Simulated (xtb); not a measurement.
Geometry relaxation, with input and output: C$_{2}$H$_{8}$B$_{2}$N$_{2}$ (part 1 of 3)

The run: geometry relaxation of C$_{2}$H$_{8}$B$_{2}$N$_{2}$. Method and program: GFN2-xTB, ALPB solvent toluene (xtb 6.7.1).

The geometry was optimised with GFN2-xTB.

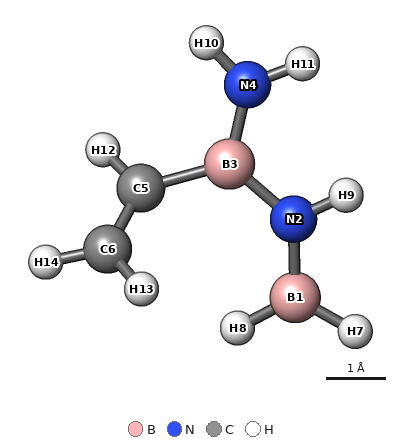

The input geometry (ball-and-stick view, seen at a tilt; atoms are numbered from 1 in the order of the input). Bond lengths as drawn: B–C 1.57 Å, B–H 1.17 to 1.18 Å, B–N 1.39 to 1.44 Å, C–C 1.33 Å, C–H 1.08 to 1.09 Å and H–N 1.00 to 1.01 Å.

### Input (geom.xyz)
```
14

B     -1.29996    -1.15817     1.20533
N      0.02700    -1.04937     0.78989
B      0.63000    -0.24601    -0.24416
N      1.95048    -0.52674    -0.61076
C     -0.10865     0.93162    -0.97012
C     -0.85005     1.85978    -0.38178
H     -1.56341    -1.89256     2.08430
H     -2.13138    -0.53514     0.66804
H      0.68670    -1.66131     1.25325
H      2.44684    -0.00641    -1.31214
H      2.50857    -1.25369    -0.19538
H      0.03967     1.01905    -2.04311
H     -1.02398     1.84773     0.68188
H     -1.31183     2.67119    -0.92522
```

### File xtb.inp
```
$gbsa
   gbsagrid=normal
$end
```

Hardware: 1 thread of Intel Xeon @ 2.70GHz, 189 GiB of memory available, shared host.

Command:
```bash
xtb geom.xyz --alpb toluene --gfn 2 --input xtb.inp --opt > out.txt
```

### Log
```
* xtb version 6.7.1
   ID    Z sym.   atoms
    1    5 B      1, 3
    2    7 N      2, 4
    3    6 C      5, 6
    4    1 H      7-14

           -------------------------------------------------
          |                Calculation Setup                |
           -------------------------------------------------

          program call               : xtb geom.xyz --alpb toluene --gfn 2 --input xtb.inp --opt
          coordinate file            : geom.xyz
          omp threads                :                     1

           -------------------------------------------------
          |                 G F N 2 - x T B                 |
           -------------------------------------------------

      * Hamiltonian:
        H0-scaling (s, p, d)           1.850000    2.230000    2.230000
        zeta-weighting                 0.500000
      * Dispersion:
        s8                             2.700000
        a1                             0.520000
        a2                             5.000000
        s9                             5.000000
      * Repulsion:
        kExp                           1.500000    1.000000
        rExp                           1.000000
      * Coulomb:
        alpha                          2.000000
        third order                    shell-resolved
        anisotropic                    true
        a3                             3.000000
        a5                             4.000000
        cn-shift                       1.200000
        cn-exp                         4.000000
        max-rad                        5.000000

      * Solvation model:               ALPB
        Solvent                        toluene
        Parameter file                 internal GFN2-xTB/ALPB
        Dielectric constant                7.0000E+00
        Reference state                gsolv [1 M gas/solution]
        Free energy shift                  2.2081E-03 Eh       1.3856E+00 kcal/mol
        Temperature                        2.9815E+02 K
        Density                            8.6700E-01 kg/L
        Solvent mass                       7.8110E+01 g/mol
        Interaction kernel             P16
        Born radius scaling (c1)           1.7172E+00
        Born radii integrator          GBOBC
        Born offset                        0.0000E+00 a0       0.0000E+00 AA
        H-bond correction              false
        Ion screening                  false
        Surface tension                    1.0000E-05 Eh       1.5569E+01 dyn/cm
        Grid points                               230 per atom

          ...................................................
          :                      SETUP                      :
          :.................................................:
          :  # basis functions                  32          :
          :  # atomic orbitals                  32          :
          :  # shells                           20          :
          :  # electrons                        32          :
          :  max. iterations                   250          :
          :  Hamiltonian                  GFN2-xTB          :
          :  restarted?                      false          :
          :  GBSA solvation                   true          :
          :  PC potential                    false          :
          :  electronic temp.          300.0000000     K    :
          :  accuracy                    1.0000000          :
          :  -> integral cutoff          0.2500000E+02      :
          :  -> integral neglect         0.1000000E-07      :
          :  -> SCF convergence          0.1000000E-05 Eh   :
          :  -> wf. convergence          0.1000000E-03 e    :
          :  Broyden damping             0.4000000          :
          :  net charge                          0          :
          :  unpaired electrons                  0          :
          ...................................................

 iter      E             dE          RMSdq      gap      omega  full diag
   1    -16.8095960 -0.168096E+02  0.791E+00    3.79       0.0  T
   2    -16.9467987 -0.137203E+00  0.518E+00    3.94       1.0  T
   3    -16.9417940  0.500467E-02  0.247E+00    4.72       1.0  T
   4    -16.9700249 -0.282309E-01  0.859E-01    4.47       1.0  T
   5    -16.9734553 -0.343044E-02  0.473E-01    4.59       1.0  T
   6    -16.9746981 -0.124277E-02  0.158E-01    4.58       1.0  T
   7    -16.9749642 -0.266139E-03  0.629E-02    4.56       1.0  T
   8    -16.9750115 -0.472986E-04  0.125E-02    4.57       2.1  T
   9    -16.9750098  0.166279E-05  0.126E-02    4.57       2.1  T
  10    -16.9750119 -0.206305E-05  0.364E-03    4.57       7.3  T
  11    -16.9750120 -0.756514E-07  0.768E-04    4.57      34.8  T
  12    -16.9750120 -0.812594E-09  0.433E-04    4.57      61.8  T

   *** convergence criteria satisfied after 12 iterations ***

         #    Occupation            Energy/Eh            Energy/eV
      -------------------------------------------------------------
         1        2.0000           -0.5930435             -16.1375
       ...           ...                  ...                  ...
        10        2.0000           -0.4415560             -12.0154
        11        2.0000           -0.4317181             -11.7476
        12        2.0000           -0.4284543             -11.6588
        13        2.0000           -0.4024836             -10.9521
        14        2.0000           -0.3941722             -10.7260
        15        2.0000           -0.3884558             -10.5704
        16        2.0000           -0.3853537             -10.4860 (HOMO)
        17                         -0.2175462              -5.9197 (LUMO)
        18                         -0.1838553              -5.0030
        19                         -0.0969437              -2.6380
        20                          0.0487951               1.3278
        21                          0.1201950               3.2707
       ...                                ...                  ...
        32                          0.6496133              17.6769
      -------------------------------------------------------------
                  HL-Gap            0.1678075 Eh            4.5663 eV
             Fermi-level           -0.3014500 Eh           -8.2029 eV

 SCC (total)                   0 d,  0 h,  0 min,  0.007 sec
 SCC setup                      ...        0 min,  0.000 sec (  5.100%)
 Dispersion                     ...        0 min,  0.000 sec (  0.984%)
 classical contributions        ...        0 min,  0.000 sec (  0.218%)
 integral evaluation            ...        0 min,  0.001 sec ( 14.412%)
 iterations                     ...        0 min,  0.003 sec ( 46.874%)
 molecular gradient             ...        0 min,  0.002 sec ( 31.178%)
 printout                       ...        0 min,  0.000 sec (  1.110%)

         :::::::::::::::::::::::::::::::::::::::::::::::::::::
         ::                     SUMMARY                     ::
         :::::::::::::::::::::::::::::::::::::::::::::::::::::
         :: total energy             -16.720155029140 Eh    ::
         :: total w/o Gsasa/hb       -16.711142705264 Eh    ::
         :: gradient norm              0.006001384047 Eh/a0 ::
         :: HOMO-LUMO gap              4.566274091772 eV    ::
         ::.................................................::
         :: SCC energy               -16.974991743496 Eh    ::
         :: -> isotropic ES            0.061569704188 Eh    ::
         :: -> anisotropic ES          0.011108447303 Eh    ::
         :: -> anisotropic XC          0.008614049652 Eh    ::
         :: -> dispersion             -0.007951222790 Eh    ::
         :: -> Gsolv                  -0.010721412858 Eh    ::
         ::    -> Gelec               -0.001709088982 Eh    ::
         ::    -> Gsasa               -0.011220467015 Eh    ::
         ::    -> Ghb                  0.000000000000 Eh    ::
         ::    -> Gshift               0.002208143139 Eh    ::
         :: repulsion energy           0.254836714356 Eh    ::
         :: add. restraining           0.000000000000 Eh    ::
         :: total charge               0.000000000000 e     ::
         :::::::::::::::::::::::::::::::::::::::::::::::::::::

      -----------------------------------------------------------
     |                   =====================                   |
     |                        A N C O P T                        |
     |                   =====================                   |
     |               Approximate Normal Coordinate               |
     |                Rational Function Optimizer                |
      -----------------------------------------------------------
      -----------------------------------------------------------
     |                   =====================                   |
     |                        A N C O P T                        |
     |                   =====================                   |
     |               Approximate Normal Coordinate               |
     |                Rational Function Optimizer                |
      -----------------------------------------------------------

          ...................................................
          :                      SETUP                      :
          :.................................................:
          :   optimization level            normal          :
          :   max. optcycles                   200          :
          :   ANC micro-cycles                  20          :
          :   degrees of freedom                36          :
          :.................................................:
          :   RF solver                   davidson          :
          :   write xtbopt.log                true          :
          :   linear?                        false          :
          :   energy convergence         0.5000000E-05 Eh   :
          :   grad. convergence          0.1000000E-02 Eh/α :
          :   maxmium RF displ.          1.0000000          :
          :   Hlow (freq-cutoff)         0.1000000E-01      :
          :   Hmax (freq-cutoff)         5.0000000          :
          :   S6 in model hess.         20.0000000          :
          ...................................................

generating ANC from exact Hessian ...
Using Lindh-Hessian (1995)
 Shifting diagonal of input Hessian by    7.3435506754218945E-003
 Lowest  eigenvalues of input Hessian
    0.000000    0.000000    0.000000    0.000000    0.000000    0.000000
    0.010000    0.010904    0.012095    0.014140    0.017971    0.021725
    0.023378    0.027487    0.038229    0.043670    0.051409    0.057604
 Highest eigenvalues
    1.389582    1.452488    1.606071    1.667819    1.853161    1.917495

........................................................................
.............................. CYCLE    1 ..............................
........................................................................

 iter      E             dE          RMSdq      gap      omega  full diag
   1    -16.9750120 -0.169750E+02  0.548E-05    4.57       0.0  T
   2    -16.9750120 -0.424549E-11  0.315E-05    4.57     847.5  T
   3    -16.9750120  0.108713E-11  0.221E-05    4.57    1211.7  T
     SCC iter.                  ...        0 min,  0.001 sec
     gradient                   ...        0 min,  0.002 sec
 * total energy  :   -16.7201550 Eh     change       -0.1785860E-08 Eh
   gradient norm :     0.0060014 Eh/α   predicted     0.0000000E+00 (-100.00%)
   displ. norm   :     0.0161628 α      lambda       -0.3583400E-04
   maximum displ.:     0.0089439 α      in ANC's #13, #1, #2, ...

........................................................................
.............................. CYCLE    2 ..............................
........................................................................

 iter      E             dE          RMSdq      gap      omega  full diag
   1    -16.9743948 -0.169744E+02  0.245E-02    4.57       0.0  T
   2    -16.9743955 -0.712566E-06  0.150E-02    4.57       1.8  T
   3    -16.9743955  0.569007E-08  0.531E-03    4.57       5.0  T
   4    -16.9743955 -0.227089E-07  0.138E-03    4.57      19.4  T
   5    -16.9743955 -0.166038E-07  0.465E-04    4.57      57.5  T
   6    -16.9743955  0.778506E-10  0.314E-04    4.57      85.2  T
     SCC iter.                  ...        0 min,  0.002 sec
     gradient                   ...        0 min,  0.002 sec
 * total energy  :   -16.7201806 Eh     change       -0.2554216E-04 Eh
   gradient norm :     0.0029653 Eh/α   predicted    -0.1792103E-04 ( -29.84%)
   displ. norm   :     0.0162864 α      lambda       -0.1373382E-04
   maximum displ.:     0.0117883 α      in ANC's #1, #13, #2, ...

........................................................................
.............................. CYCLE    3 ..............................
........................................................................

 iter      E             dE          RMSdq      gap      omega  full diag
   1    -16.9741991 -0.169742E+02  0.235E-02    4.58       0.0  T
   2    -16.9741996 -0.531096E-06  0.141E-02    4.58       1.9  T
   3    -16.9741996  0.209601E-07  0.485E-03    4.58       5.5  T
   4    -16.9741996 -0.383885E-07  0.142E-03    4.58      18.8  T
   5    -16.9741997 -0.172261E-07  0.468E-04    4.58      57.1  T
   6    -16.9741997 -0.469694E-09  0.293E-04    4.58      91.1  T
     SCC iter.                  ...        0 min,  0.002 sec
     gradient                   ...        0 min,  0.002 sec
 * total energy  :   -16.7201875 Eh     change       -0.6946508E-05 Eh
   gradient norm :     0.0003776 Eh/α   predicted    -0.6868935E-05 (  -1.12%)
   displ. norm   :     0.0103139 α      lambda       -0.1315569E-05
   maximum displ.:     0.0051247 α      in ANC's #9, #1, #10, ...

........................................................................
.............................. CYCLE    4 ..............................
........................................................................

 iter      E             dE          RMSdq      gap      omega  full diag
   1    -16.9742881 -0.169743E+02  0.178E-02    4.58       0.0  T
   2    -16.9742882 -0.318604E-07  0.109E-02    4.58       2.4  T
   3    -16.9742881  0.591823E-07  0.241E-03    4.58      11.1  T
   4    -16.9742882 -0.679023E-07  0.727E-04    4.58      36.8  T
   5    -16.9742882 -0.348504E-08  0.327E-04    4.58      81.7  T
     SCC iter.                  ...        0 min,  0.002 sec
     gradient                   ...        0 min,  0.002 sec
 * total energy  :   -16.7201873 Eh     change        0.2681911E-06 Eh
   gradient norm :     0.0005436 Eh/α   predicted    -0.6577169E-06 (-345.24%)
   displ. norm   :     0.0069129 α      lambda       -0.1407057E-05
   maximum displ.:     0.0042381 α      in ANC's #1, #9, #2, ...

........................................................................
.............................. CYCLE    5 ..............................
........................................................................

 iter      E             dE          RMSdq      gap      omega  full diag
   1    -16.9743328 -0.169743E+02  0.140E-02    4.58       0.0  T
   2    -16.9743328 -0.959276E-08  0.867E-03    4.58       3.1  T
   3    -16.9743328 -0.232682E-08  0.520E-04    4.58      51.4  T
   4    -16.9743328 -0.690054E-09  0.314E-04    4.58      85.0  T
     SCC iter.                  ...        0 min,  0.001 sec
     gradient                   ...        0 min,  0.002 sec
 * total energy  :   -16.7201884 Eh     change       -0.1171123E-05 Eh
   gradient norm :     0.0001709 Eh/α   predicted    -0.7037387E-06 ( -39.91%)
   displ. norm   :     0.0062696 α      lambda       -0.2137581E-06
   maximum displ.:     0.0040293 α      in ANC's #1, #2, #3, ...

   *** GEOMETRY OPTIMIZATION CONVERGED AFTER 5 ITERATIONS ***

------------------------------------------------------------------------
 total energy gain   :        -0.0000334 Eh       -0.0210 kcal/mol
 total RMSD          :         0.0107973 a0        0.0057 Å
 total power (kW/mol):        -0.0175349 (step)   -3.2056 (real)
------------------------------------------------------------------------

 ANCopt (total)                0 d,  0 h,  0 min,  0.027 sec
 optimizer setup                ...        0 min,  0.000 sec (  0.261%)
 model hessian                  ...        0 min,  0.001 sec (  4.927%)
 ANC generation                 ...        0 min,  0.000 sec (  0.868%)
 coordinate transformation      ...        0 min,  0.000 sec (  0.105%)
 single point calculation       ...        0 min,  0.024 sec ( 89.112%)
 optimization log               ...        0 min,  0.000 sec (  1.178%)
 hessian update                 ...        0 min,  0.000 sec (  0.123%)
 rational function              ...        0 min,  0.000 sec (  1.716%)

================
 final structure:
================
```

Run time: the xtb run behind this (14 atoms in its input) took 0.08 s of wall time on one thread of Intel Xeon at 2.7 GHz. The machine was shared, so the time is rough.
